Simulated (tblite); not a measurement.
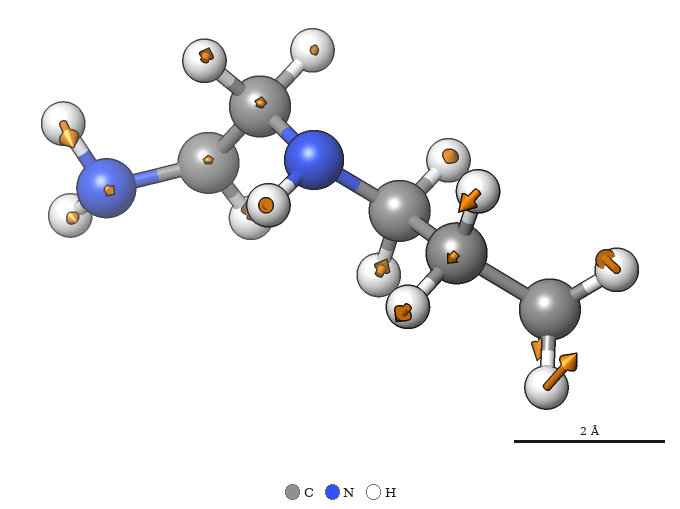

This is a relaxation of C5H13N2 (multiplicity 2). The starting structure is drawn; orange arrows show the displacements, at their true length. The two geometries are superimposed by the best rigid fit.

A ball-and-stick model, seen from a free direction.

Computed with GFN2-xTB geometry optimisation, gas phase (tblite 0.8.0). 

Which element moves most?

Hydrogen: up to 0.81 Å, against 0.19 Å for carbon.

What happened in the run?

The atom that moves furthest after the best rigid fit is an H atom (0.81 Å). Largest moves by element: H 0.81 Å, C 0.19 Å, N 0.17 Å. Among the contacts that change: H–N 1.066 → 1.012 Å, C–N 1.427 → 1.474 Å, C–H 1.128 → 1.094 Å, C–N 1.421 → 1.451 Å. Among the angles between lasting bonds that change: H–N–H 101.6° → 112.4°, C–C–H 106.3° → 110.6°, N–C–H 110.9° → 107.2°. Among other motions, groups turn about C–C by about 55°. After 125 geometry steps the energy has fallen by 53.9 kJ/mol.

Timing: the GFN2-xTB geometry optimisation behind this (20 atoms in its input) took 0.7 s of wall time on one thread of Arm Neoverse V1, with a peak memory of 0.18 GiB. The host was shared, so the time is rough.
